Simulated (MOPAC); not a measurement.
## C2H6FSTa: property calculation

C2H6FSTa, SMILES [CH3][Ta]([CH3])([F])=[S], computed with PM6-D3H4X, closed shell, dispersion D3H4X, COSMO solvent dichloromethane (MOPAC 23.2.5).

The run did not end well. The geometry: force field.

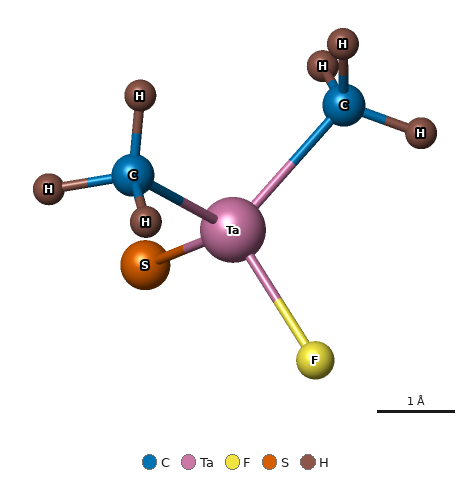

The input geometry (ball-and-stick view, seen at a tilt). Sticks mark near contacts.

**What the run reported**

| quantity | value |
| --- | --- |
| outcome | not converged |
| basis functions | 36 |
| hardware | 1 thread of Arm Neoverse N1, 98 GiB of memory available, shared host |
| peak memory | 0.12 GiB |

**What went wrong**

Some settings of this run were drawn to be unusual or wrong. The run did not converge. Its last values are not results. Notes on the run: THE SCF CALCULATION FAILED; UNABLE TO ACHIEVE SELF-CONSISTENCE; A FAILURE HAS OCCURRED, TREAT RESULTS WITH CAUTION!!.

**The input (job.mop)**
```
1SCF ITRY=1 PL EPS=8.93 PM6-D3H4X AUX(PRECISION=6) T=10M THREADS=1
job C2H6FSTa

C     0.000000  0    0.000000  0    0.000000  0   0   0   0
Ta    2.226585  1    0.000000  0    0.000000  0   1   0   0
C     2.238769  1  107.546660  1    0.000000  0   2   1   0
F     2.095264  1  112.086680  1  119.015200  1   2   1   3
S     2.132569  1  108.051810  1  119.091470  1   2   4   3
H     1.069344  1  113.615290  1  130.717320  1   1   2   4
H     1.159854  1  106.892390  1 -119.404300  1   1   6   2
H     1.096087  1  112.311510  1 -115.657970  1   1   6   7
H     1.084609  1  112.428340  1   13.898200  1   3   2   4
H     1.118780  1  109.314840  1  124.883130  1   3   9   2
H     1.139858  1  106.631010  1  114.068110  1   3   9  10
```

Command:
```bash
mopac job.mop
```

**Log**
```
MOPAC v23.2.5
PM6-D3H4X CALCULATION RESULTS

 *  PM6-D3H4   - CORRECT DISPERSION AND HYDROGEN BOND TERMS USING THE D3H4 METHOD
 *  EPS=8.93   - USE COSMO IMPLICIT SOLVATION MODEL
 *  1SCF       - DO 1 SCF AND THEN STOP
 *  THREADS=1  - MULTI-THREADING NOT USED
 *  ITRY=      - DO A MAXIMUM OF     1 ITERATIONS FOR SCF
 *  AUX        - OUTPUT AUXILIARY INFORMATION
 *  PL         - MONITOR CONVERGENCE IN DENSITY MATRIX
1SCF ITRY=1 PL EPS=8.93 PM6-D3H4X AUX(PRECISION=6) T=10M THREADS=1
 job C2H6FSTa

  ATOM    CHEMICAL      BOND LENGTH      BOND ANGLE     TWIST ANGLE
 NUMBER    SYMBOL       (ANGSTROMS)      (DEGREES)       (DEGREES)
   (I)                     NA:I           NB:NA:I       NC:NB:NA:I       NA    NB    NC
     1       C          0.00000000       0.0000000       0.0000000        0     0     0
     2      Ta          2.22658500  *    0.0000000       0.0000000        1     0     0
     3       C          2.23876900  *  107.5466600  *    0.0000000        2     1     0
     4       F          2.09526400  *  112.0866800  *  119.0152000  *     2     1     3
     5       S          2.13256900  *  108.0518100  *  119.0914700  *     2     4     3
     6       H          1.06934400  *  113.6152900  *  130.7173200  *     1     2     4
     7       H          1.15985400  *  106.8923900  * -119.4043000  *     1     6     2
     8       H          1.09608700  *  112.3115100  * -115.6579700  *     1     6     7
     9       H          1.08460900  *  112.4283400  *   13.8982000  *     3     2     4
    10       H          1.11878000  *  109.3148400  *  124.8831300  *     3     9     2
    11       H          1.13985800  *  106.6310100  *  114.0681100  *     3     9    10

          CARTESIAN COORDINATES

    NO.       ATOM           X           Y           Z

     1         C          0.0000      0.0000      0.0000
     2        Ta          2.2266      0.0000      0.0000
     3         C          2.9015      2.1346      0.0000
     4         F          3.0144     -0.9417      1.6978
     5         S          2.9843     -1.0024     -1.7231
     6         H         -0.4284      0.9594     -0.1987
     7         H         -0.3642     -0.7122     -0.8398
     8         H         -0.3654     -0.4325      0.9385
     9         H          3.7054      2.3144      0.7056
    10         H          2.0583      2.8385      0.2124
    11         H          3.2991      2.4245     -1.0282

           Empirical Formula: C2 H6 Ta F S  =    11 atoms

      MOLECULAR POINT GROUP   :   C1

      RHF CALCULATION, NO. OF DOUBLY OCCUPIED LEVELS = 16

          """""""""""""UNABLE TO ACHIEVE SELF-CONSISTENCE

          DELTAE=   0.0000E+00     DELTAP=   0.1000E+01

 -------------------------------------------------------------------------------
 1SCF ITRY=1 PL EPS=8.93 PM6-D3H4X AUX(PRECISION=6) T=10M THREADS=1
 job C2H6FSTa

     A FAILURE HAS OCCURRED, TREAT RESULTS WITH CAUTION!!
      ++++----**** FAILED TO ACHIEVE SCF. ****----++++

                              PM6-D3H4X CALCULATION

 FOR SOME REASON THE SCF CALCULATION FAILED.

 THE RESULTS WOULD BE MEANINGLESS, SO WILL NOT BE PRINTED.
 TRY TO FIND THE REASON FOR THE FAILURE BY USING 'PL'.

 CHECK YOUR GEOMETRY AND ALSO TRY USING SHIFT OR PULAY.

 CLOSED-SHELL ORGANIC MOLECULES SHOULD HAVE GOOD SCF CONVERGENCE,
 CHECK THEIR TOTAL CHARGE WITH THE 'LEWIS' KEYWORD,
 AND CHECK THEIR PROTONATION WITH THE 'ADD-H' KEYWORD.

  ATOM    CHEMICAL      BOND LENGTH      BOND ANGLE     TWIST ANGLE
 NUMBER    SYMBOL       (ANGSTROMS)      (DEGREES)       (DEGREES)
   (I)                     NA:I           NB:NA:I       NC:NB:NA:I       NA    NB    NC
     1       C          0.00000000       0.0000000       0.0000000        0     0     0
     2      Ta          2.22658500  *    0.0000000       0.0000000        1     0     0
     3       C          2.23876900  *  107.5466600  *    0.0000000        2     1     0
     4       F          2.09526400  *  112.0866800  *  119.0152000  *     2     1     3
     5       S          2.13256900  *  108.0518100  *  119.0914700  *     2     4     3
     6       H          1.06934400  *  113.6152900  *  130.7173200  *     1     2     4
     7       H          1.15985400  *  106.8923900  * -119.4043000  *     1     6     2
     8       H          1.09608700  *  112.3115100  * -115.6579700  *     1     6     7
     9       H          1.08460900  *  112.4283400  *   13.8982000  *     3     2     4
    10       H          1.11878000  *  109.3148400  *  124.8831300  *     3     9     2
    11       H          1.13985800  *  106.6310100  *  114.0681100  *     3     9    10

          THE SCF CALCULATION FAILED.

          UNABLE TO ACHIEVE SELF-CONSISTENCE

 *                                                                            *
 *     Error and normal termination messages reported in this calculation     *
 *                                                                            *
 * THE SCF CALCULATION FAILED.                                                *
 * UNABLE TO ACHIEVE SELF-CONSISTENCE                                         *
 * JOB ENDED NORMALLY                                                         *
 *                                                                            *

 TOTAL JOB TIME:             0.03 SECONDS

 == MOPAC DONE ==
```
